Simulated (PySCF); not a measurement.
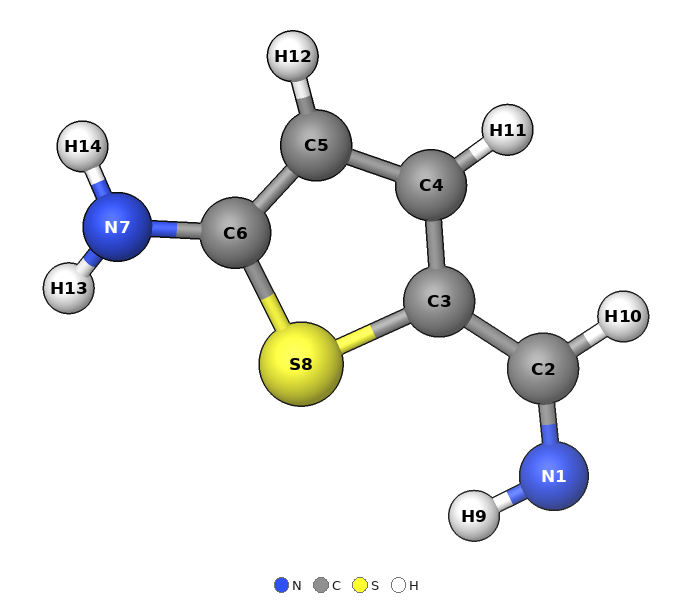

The computed structure is the end point of a PBE0-D3(BJ)/def2-SVP optimisation. No frequency run is at hand to confirm it as a minimum. Properties computed with B3LYP/pcJ-1 indirect spin-spin coupling, non-relativistic, gas phase (PySCF 2.14.0). Isotopes: 13C, 1H, 15N, 33S.

Give the spin–spin coupling constants of these pairs, with the number of bonds between them: N1/C2, C6/N7, N1/H10, N7/S8, C3/N7.

```tsv
pair	bonds apart	J (Hz)
N1, C2	1	−3.7
C6, N7	1	−15.7
N1, H10	2	−14.3
N7, S8	2	−3.4
C3, N7	3	−1.9
```

Run time: the B3LYP/pcJ-1 indirect spin-spin coupling run behind this (14 atoms in its input) needed 2.2 min of wall time on one thread (processor not recorded).
